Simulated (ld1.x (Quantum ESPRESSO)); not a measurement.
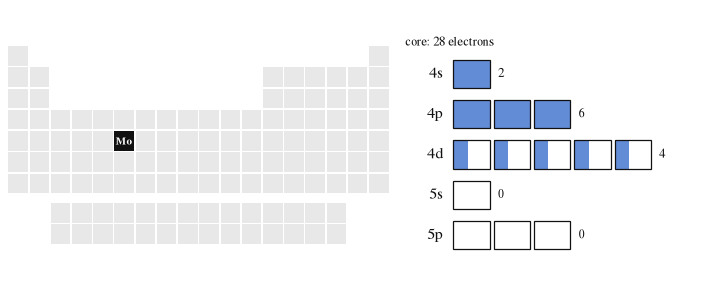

*Left, the place of molybdenum in the periodic table; right, the valence shells of the reference configuration: a box for each of the 2l + 1 orbitals, shaded by the share of the shell that is filled, with the electron count at the right. The shells are those of the unaltered input.*

## Pseudopotential generation, with input and output: Mo

System: molybdenum (Mo, Z = 42), core [Ar] 3d10, reference valence 4s2 4p6 4d4 5s0 5p0 (an ion of charge +2), valence charge 14. (This line and the method describe the unaltered input from which the odd one was made.)
Method: TM potential, LDA (PZ), scalar-relativistic, made with ld1.x (Quantum ESPRESSO) 7.5.

### Outcome

- outcome: refused by the program
- hardware: 1 CPU thread, shared host

### What went wrong

The input is odd on purpose: core typed as [He] in place of [Kr]. The generator stopped with the message “ld1_setup: all electron wfc corresponding to pseudo-state 4S not found”.

### Input
```
 &input
   title='Mo', zed=42., rel=1, dft='PZ', iswitch=3,
   config='[He] 4d4 5s0 5p0',
   nld=3, rlderiv=2.60, eminld=-8.0, emaxld=5.0, deld=0.04
 /
 &inputp
   pseudotype=2, tm=.true., lloc=-1, rcloc=1.20,
   nlcc=.false.,
   file_pseudopw='Mo.UPF', file_wfcaegen='ae.wfc', file_wfcncgen='nc.wfc', file_beta='beta', file_chi='chi'
 /
3
4S  1  0   2.00   0.00  1.65  1.65  0.0
4P  2  1   6.00   0.00  1.20  1.20  0.0
4D  3  2   4.00   0.00  2.40  2.40  0.0
 &test
   configts(1)='4s2 4p6 4d4 5s0 5p0'
 /
```

Launched with:
```bash
ld1.x < Mo.in > Mo.out
```

### Log
```
     Program LD1 v.7.5

 %%%%%%%%%%%%%%%%%%%%%%%%%%%%%%%%%%%%%%%%%%%%%%%%%%%%%%%%%%%%%%%%%%%%%%%%%%%%%%
     Error in routine ld1_setup (1):
     all electron wfc corresponding to pseudo-state 4S not found
 %%%%%%%%%%%%%%%%%%%%%%%%%%%%%%%%%%%%%%%%%%%%%%%%%%%%%%%%%%%%%%%%%%%%%%%%%%%%%%

     stopping ...
```

Time and hardware: the calculation behind this lasted 0.59 s of wall time on one thread (processor not recorded).
